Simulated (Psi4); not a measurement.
# Single-point calculation of TlBr

- system: TlBr
- method: QCISD/def2-SVP, RHF, core potentials def2 (Psi4 1.11)

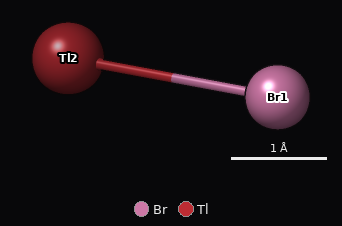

Figure 1. The structure as given in the input (ball-and-stick view, seen at a tilt; atoms are numbered from 1 in the order of the input). Sticks mark near contacts. Bond lengths as drawn: Br–Tl 2.62 Å.

**Key numbers**

| quantity | value |
| --- | --- |
| outcome | converged |
| total energy | −2744.006801 hartree |
| SCF energy | −2743.700354 hartree |
| MP2 energy | −2743.994246 hartree |
| correlation energy | −0.306447 hartree |
| basis functions | 58 |
| T1 diagnostic | 0.010 |
| HOMO of the SCF reference | −9.24 eV |
| LUMO of the SCF reference | 0.59 eV |
| hardware | 1 thread of Intel Xeon (Granite Rapids), 192 GiB of memory available, shared host |
| wall time | 4.8 s |
| peak memory | 0.22 GiB |

**Remarks**

Settings chosen away from the usual ones: qc_module set to ccenergy; soscf set to true.

**Input file (brtl.dat)**
```
memory 1600 MB

molecule {
  0 1
  Br     0.00000000     0.00000000     0.00000000
  Tl     0.00000000     0.00000000     4.94766393
  units au
  no_reorient
  no_com
}

set {
  basis def2-SVP
  num_frozen_docc 13
  scf_type pk
  qc_module ccenergy
  soscf true
}

E = energy("qcisd")
```

Launch command:
```bash
psi4 brtl.dat brtl.out -n 1
```

**Output**
```
Psi4 1.11 release

   => Loading Basis Set <=

    Name: DEF2-SVP
    Role: ORBITAL
    Keyword: BASIS

    !!!  WARNING: ECP capability is in beta. Please check occupations closely.  !!!

         ---------------------------------------------------------
                                   SCF
                              RHF Reference
                        1 Threads,   1525 MiB Core
         ---------------------------------------------------------

  ==> Geometry <==

    Molecular point group: c2v
    Full point group: C_inf_v

    Geometry (in Bohr), charge = 0, multiplicity = 1:

       Center              X                  Y                   Z               Mass
    ------------   -----------------  -----------------  -----------------  -----------------
         BR           0.000000000000     0.000000000000     0.000000000000    78.918337600000
         TL           0.000000000000     0.000000000000     4.947663930000   204.974427800000

  Running in c2v symmetry.

  Rotational constants: A = ************  B =      0.01200  C =      0.01200 [cm^-1]
  Rotational constants: A = ************  B =    359.67882  C =    359.67882 [MHz]
  Nuclear repulsion =  148.554956520662472

  Charge       = 0
  Multiplicity = 1
  Electrons    = 56
  Nalpha       = 28
  Nbeta        = 28

  ==> Algorithm <==

  SCF Algorithm Type is PK.
  DIIS enabled.
  MOM disabled.
  Fractional occupation disabled.
  Guess Type is SAD.
  Energy threshold   = 1.00e-08
  Density threshold  = 1.00e-08
  Integral threshold = 1.00e-12

  ==> Primary Basis <==

  Basis Set: DEF2-SVP
    Blend: DEF2-SVP
    Number of shells: 22
    Number of basis functions: 58
    Number of Cartesian functions: 63
    Spherical Harmonics?: true
    Max angular momentum: 2

  Core potential: DEF2-SVP
    Number of shells: 4
    Number of ECP primitives: 26
    Number of ECP core electrons: 60
    Max angular momentum: 3

  ==> Integral Setup <==

  Using in-core PK algorithm.
   Calculation information:
      Number of atoms:                   2
      Number of AO shells:              22
      Number of primitives:             53
      Number of atomic orbitals:        63
      Number of basis functions:        58

      Integral cutoff                 1.00e-12
      Number of threads:                 1

  Performing in-core PK
  Using 2929232 doubles for integral storage.
  We computed 30138 shell quartets total.
  Whereas there are 32131 unique shell quartets.

  ==> DiskJK: Disk-Based J/K Matrices <==

    J tasked:                  Yes
    K tasked:                  Yes
    wK tasked:                  No
    Memory [MiB]:             1144
    Schwarz Cutoff:          1E-12

  Minimum eigenvalue in the overlap matrix is 2.8525729674E-02.
  Reciprocal condition number of the overlap matrix is 8.9915282397E-03.
    Using symmetric orthogonalization.

  ==> Pre-Iterations <==

  SCF Guess: Superposition of Atomic Densities via on-the-fly atomic UHF (no occupation information).

   -------------------------
    Irrep   Nso     Nmo
   -------------------------
     A1        27      27
     A2         5       5
     B1        13      13
     B2        13      13
   -------------------------
    Total      58      58
   -------------------------

  ==> Iterations <==

                        Total Energy        Delta E     RMS |[F,P]|

   @RHF iter SAD: -2740.64128350463898   -2.74064e+03   0.00000e+00
   @RHF iter   1: -2743.44301970271226   -2.80174e+00   3.37305e-02 DIIS/ADIIS
   @RHF iter   2: -2743.62876022742148   -1.85741e-01   1.95607e-02 DIIS/ADIIS
   @RHF iter   3: -2743.69943507465814   -7.06748e-02   1.90809e-03 DIIS/ADIIS
   @RHF iter   4: -2743.70030936226158   -8.74288e-04   1.59075e-04 SOSCF, nmicro=5
   @RHF iter   5: -2743.70035418308225   -4.48208e-05   2.41678e-06 SOSCF, nmicro=5
   @RHF iter   6: -2743.70035418630141   -3.21916e-09   1.64540e-08 SOSCF, nmicro=5
   @RHF iter   7: -2743.70035418630050    9.09495e-13   3.81514e-10 SOSCF, nmicro=conv
  Energy and wave function converged.

  ==> Post-Iterations <==

    Orbital Energies [Eh]
    ---------------------

    Doubly Occupied:

       1A1  -489.908837     2A1   -65.077112     3A1   -58.448474
       1B1   -58.448041     1B2   -58.448041     4A1    -9.767738
       5A1    -7.380532     2B1    -7.377517     2B2    -7.377517
       6A1    -5.670552     3B2    -3.497470     3B1    -3.497470
       7A1    -3.492492     8A1    -3.121887     4B1    -3.120726
       4B2    -3.120726     1A2    -3.117871     9A1    -3.117871
      10A1    -0.948676    11A1    -0.873449     2A2    -0.873449
       5B1    -0.868456     5B2    -0.868456    12A1    -0.857375
      13A1    -0.506403     6B2    -0.373124     6B1    -0.373124
      14A1    -0.339595

    Virtual:

       7B1     0.021861     7B2     0.021861    15A1     0.088530
      16A1     0.260384     8B1     0.286607     8B2     0.286607
      17A1     0.304676     3A2     0.442128    18A1     0.442128
       9B1     0.454031     9B2     0.454031    19A1     0.542310
      20A1     0.674414     4A2     0.794083    21A1     0.794083
      10B2     0.831435    10B1     0.831435    22A1     0.874862
      11B2     0.953789    11B1     0.953789    23A1     1.202372
      24A1     3.958094     5A2     3.958094    12B1     3.990566
      12B2     3.990566    25A1     4.100148    13B2    19.217220
      13B1    19.217220    26A1    19.835098    27A1    57.183613

    Final Occupation by Irrep:
             A1    A2    B1    B2
    DOCC [    14,    2,    6,    6 ]
    NA   [    14,    2,    6,    6 ]
    NB   [    14,    2,    6,    6 ]

  @RHF Final Energy: -2743.70035418630050

   => Energetics <=

    Nuclear Repulsion Energy =            148.5549565206624720
    One-Electron Energy =               -4182.7646636393119479
    Two-Electron Energy =                1290.5093529323492021
    Total Energy =                      -2743.7003541863005012

Computation Completed

Properties will be evaluated at   0.000000,   0.000000,   0.000000 [a0]

Properties computed using the SCF density matrix

 Multipole Moments:

 ------------------------------------------------------------------------------------
     Multipole            Electronic (a.u.)      Nuclear  (a.u.)        Total (a.u.)
 ------------------------------------------------------------------------------------

 L = 1.  Multiply by 2.5417464519 to convert [e a0] to [Debye]
 Dipole X            :          0.0000000            0.0000000            0.0000000
 Dipole Y            :          0.0000000            0.0000000            0.0000000
 Dipole Z            :       -102.1286005          103.9009425            1.7723420
 Magnitude           :                                                    1.7723420

 ------------------------------------------------------------------------------------

	total time  =          2 seconds =       0.03 minutes
 MINTS: Wrapper to libmints.

   Calculation information:
      Number of threads:                 1
      Number of atoms:                   2
      Number of AO shells:              22
      Number of SO shells:              22
      Number of primitives:             53
      Number of atomic orbitals:        63
      Number of basis functions:        58

      Number of irreps:                  4
      Integral cutoff                 1.00e-12
      Number of functions per irrep: [  27    5   13   13 ]

 OEINTS: Overlap, kinetic, potential, dipole, and quadrupole integrals
         stored in file 35.

      Computing two-electron integrals...done
      Computed 299444 non-zero two-electron integrals.
        Stored in file 33.

        ==> Transform all two-electron integrals <==

	Presorting SO-basis two-electron integrals.
	Sorting File: SO Ints (nn|nn) nbuckets = 1
	Constructing frozen core operators
	Starting first half-transformation.
	Sorting half-transformed integrals.
	First half integral transformation complete.
	Starting second half-transformation.
	Two-electron integral transformation complete.

	total time  =          0 seconds =       0.00 minutes

        **********************************************************
        *                                                        *
        *                   CCSD Integral Sort                   *
        *                                                        *
        **********************************************************

        CC integral sort will use                      9.90 mb

        Number of (ab|cd) temporary files:                2
        Number of (ab|ci) temporary files:                3
        Starting temporary file number:                 270

        Initial sort........done.

        Sort (IJ|KL)........done.
        Sort (IJ|KA) 1/2....done.
        Sort (IJ|KA) 2/2....done.
        Sort (IA|JB)........done.
        Sort (IJ|AB)........done.
        Sort (IA|BC) 1/3....done.
        Sort (IA|BC) 2/3....done.
        Sort (IA|BC) 3/3....done.
        Sort (AB|CD) 1/2....done.
        Sort (AB|CD) 2/2....done.

	total time  =          0 seconds =       0.00 minutes

        *****************************************************
        *                                                   *
        *                       QCISD                       *
        *                                                   *
        *****************************************************

  ==> Input parameters <==

        Freeze core orbitals?                 yes
        Use frozen natural orbitals?           no
        r_convergence:                  1.000e-07
        e_convergence:                  1.000e-06
        Number of DIIS vectors:                 8
        Number of frozen core orbitals:        13
        Number of active occupied orbitals:    15
        Number of active virtual orbitals:     30
        Number of frozen virtual orbitals:      0

  ==> Memory <==

        available memory =                           1525.88 mb
        minimum memory requirements for QCISD =         4.66 mb

  ==> Define tiling <==

        v(ab,cd) diagrams will be evaluated in   1 blocks.
        v(ab,ci) diagrams will be evaluated in   1 blocks over ov2.
        v(ab,ci) diagrams will be evaluated in   1 blocks over ov.

  Allocate cpu memory (     7.75 mb).....done.
  Initialize cpu memory..................done.

  ==> MP4(SDQ) <==

        1st-order doubles amplitudes...............done.
        MP2 energy.................................done.
        MP3 energy.................................done.
        2nd-order singles and doubles amplitudes...done.
        MP4(SD)....................................done.
        MP4(Q).....................................done.

  Begin singles and doubles quadratic ci iterations

   Iter  DIIS          Energy       d(Energy)          |d(T)|     time
      0   0 1   -0.3048692378   -0.3048692378    0.0178310210        0
      1   1 1   -0.3054631692   -0.0005939314    0.0089256517        1
      2   2 1   -0.3063886807   -0.0009255115    0.0041978656        0
      3   3 1   -0.3065094141   -0.0001207334    0.0021192998        0
      4   4 1   -0.3064185161    0.0000908981    0.0006976541        0
      5   5 1   -0.3064469197   -0.0000284037    0.0001689068        0
      6   6 1   -0.3064475412   -0.0000006215    0.0000608378        0
      7   7 1   -0.3064468067    0.0000007345    0.0000158729        0
      8   8 1   -0.3064468978   -0.0000000911    0.0000050145        0
      9   8 2   -0.3064468826    0.0000000153    0.0000012618        0
     10   8 3   -0.3064469131   -0.0000000305    0.0000003788        0
     11   8 4   -0.3064469178   -0.0000000048    0.0000000742        0

  QCISD iterations converged!

        T1 diagnostic:                         0.009828937304
        D1 diagnostic:                         0.028868904278

        OS MP2 correlation energy:            -0.203234375532
        SS MP2 correlation energy:            -0.090657172392
        MP2 correlation energy:               -0.293891547925
      * MP2 total energy:                  -2743.994245734225

        OS MP2.5 correlation energy:          -0.209176274162
        SS MP2.5 correlation energy:          -0.087817963903
        MP2.5 correlation energy:             -0.296994238065
      * MP2.5 total energy:                -2743.997348424365

        OS MP3 correlation energy:            -0.215118172792
        SS MP3 correlation energy:            -0.084978755413
        MP3 correlation energy:               -0.300096928205
      * MP3 total energy:                  -2744.000451114505

        OS MP4(SDQ) correlation energy:       -0.220615875797
        SS MP4(SDQ) correlation energy:       -0.083309447512
        MP4(SDQ) correlation energy:          -0.306078291386
      * MP4(SDQ) total energy:             -2744.006432477686

        OS QCISD correlation energy:          -0.221419482746
        SS QCISD correlation energy:          -0.085027435103
        QCISD correlation energy:             -0.306446917848
      * QCISD total energy:                -2744.006801104149

  Total time for QCISD iterations:       0.59 s (user)
                                         0.24 s (system)
                                            1 s (total)

  Time per iteration:                    0.05 s (user)
                                         0.02 s (system)
                                         0.09 s (total)

	total time  =          1 seconds =       0.02 minutes

    Psi4 run time: 0:00:03.20
```

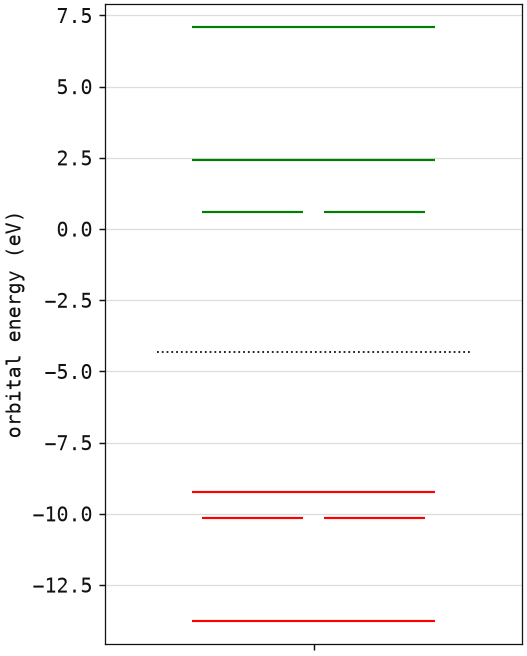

Figure 2. Orbital energies near the frontier (SCF reference); the dotted line parts filled from empty levels, and levels within 0.02 eV of each other stand side by side. Highest filled −9.24 eV, lowest empty 0.59 eV, 9.83 eV apart.
